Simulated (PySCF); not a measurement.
C$_{4}$H$_{12}$Ti (TiMe4)

```tsv
atom	x (Å)	y (Å)	z (Å)
Ti	-0.0061	-0.0001	0.0031
C	0.0051	-0.0220	2.0596
H	-1.0248	0.0970	2.4400
H	0.6262	0.8064	2.4431
H	0.4151	-0.9782	2.4291
C	1.9313	0.0039	-0.6832
H	1.9475	-0.1283	-1.7792
H	2.5030	-0.8158	-0.2139
H	2.4117	0.9656	-0.4301
C	-0.9730	1.6900	-0.6616
H	-0.8420	1.7961	-1.7529
H	-0.5578	2.5828	-0.1620
H	-2.0516	1.6210	-0.4358
C	-0.9716	-1.6742	-0.7006
H	-1.9623	-1.7742	-0.2239
H	-0.3733	-2.5750	-0.4775
H	-1.1060	-1.5957	-1.7939
```

Geometry: PBE0-D3(BJ)/def2-SVP.

Method: PySCF 2.14.0, wB97X-D/def2-SVPD, SCF density, gas phase.

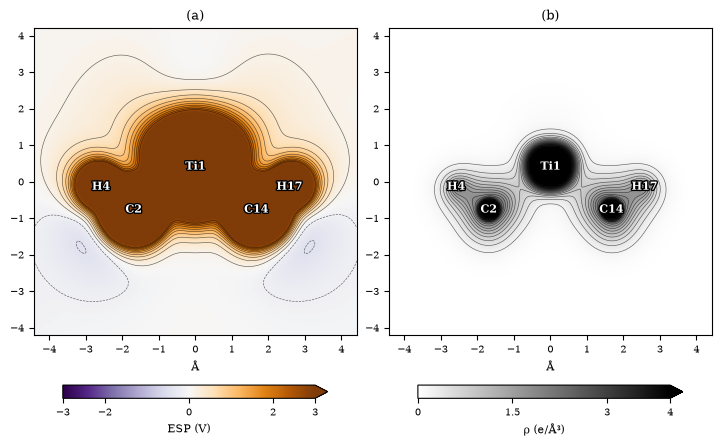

Figure 1. (a) electrostatic potential; (b) electron density on the plane of atoms C2, Ti1 and C14.

**What does the map show?**

The section cuts through Ti, C and H sites. C–Ti (2.06 Å): ρ at the midpoint is about 0.8 e/Å³. C–H (1.10 Å): the density is about 1.8 e/Å³ at the midpoint. In this plane, outside the dense part of the molecule, the potential is most negative (−0.4 V) near C2 and C14.

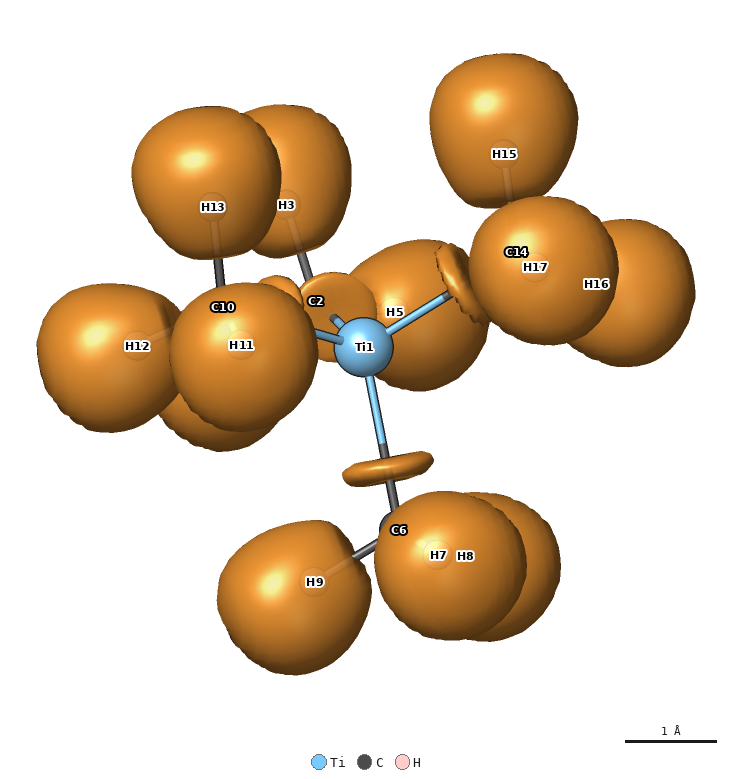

Figure 2. Isosurface of the electron localisation function at 0.85 (orange), seen from one side. Only the valence region is drawn (cores and ρ < 0.01 e/Å³ removed).

**Describe the localisation domains.**

At this value the surface marks out twelve regions around hydrogen nuclei and four lobes of the valence shell of C pointing towards Ti (polar bonds).


C–Ti (2.06 Å): the ELF peaks at about 0.95 in the valence shell of C, 0.7 Å from its nucleus, and is about 0.60 at the midpoint. C–H (1.10 Å): the ELF climbs to about 1 towards the hydrogen, as it does in any bond to H (an ordinary covalent bond to hydrogen).

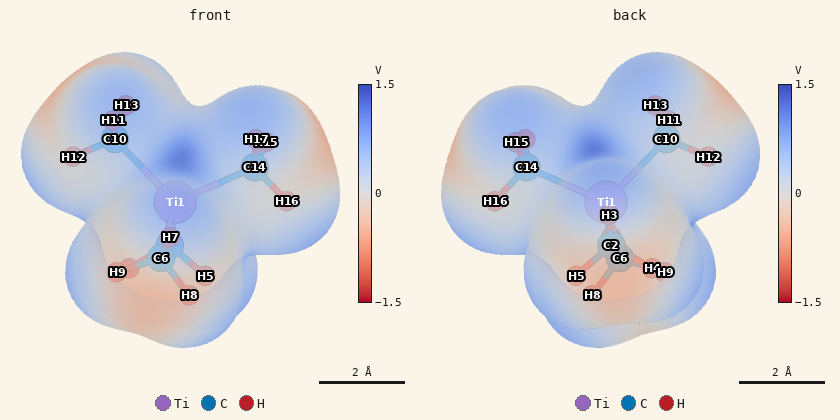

Figure 3. The molecular electrostatic potential painted on the density surface at 0.002 e/bohr³, seen from the front and from behind; the colour scale runs from red (negative) to blue (positive).

**Describe the electrostatic potential map.**

The most negative region (about −0.4 V) lies over C2, C6, C10 and C14, the most positive (about +1.1 V) over Ti1.

**What dipole moment does the calculation give?**

Its dipole moment is zero.

Time and hardware: the TDDFT wB97X-D/def2-SVPD run behind this (17 atoms in its input) took 65 s of wall time on one thread of Arm Neoverse V1, with a peak memory of 0.99 GiB. The host was shared with other jobs.
